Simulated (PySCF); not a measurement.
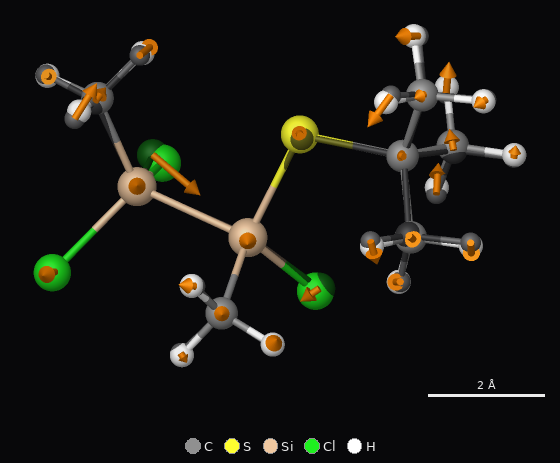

This is a relaxation of C6H15Cl3SSi2. The starting structure is drawn faded, the final one solid; orange arrows show the displacements, magnified 5 times. The two geometries are superimposed by the best rigid fit.

The picture is a ball-and-stick view, seen at a tilt.

The start comes from GFN2-xTB. Its atoms were then displaced at random by about 0.01 Å.

The calculation used PBE0-D3(BJ)/def2-SVP geometry optimisation, gas phase in PySCF 2.14.0, density-fitted response routines. 

**What happened in the run?**

A Cl atom moves most after the best rigid fit: 0.22 Å. By element the largest moves are Cl 0.22 Å, H 0.17 Å, Si 0.12 Å, C 0.09 Å, S 0.07 Å. Near-neighbour distances that change, for instance: Cl–Si 2.035 → 2.090 Å, C–Si 1.917 → 1.868 Å, Cl–Si 2.019 → 2.068 Å, C–H 1.146 → 1.102 Å. Among the angles between lasting bonds that change: S–Si–C 111.4° → 116.7°, Si–Si–Cl 114.0° → 108.8°, Cl–Si–Si 111.8° → 108.2°. The energy falls by 31.1 kJ/mol in 7 geometry steps. Cost: 5.6 min on 2 threads of Intel(R) Xeon(R) Platinum 8488C, with other jobs on the host.
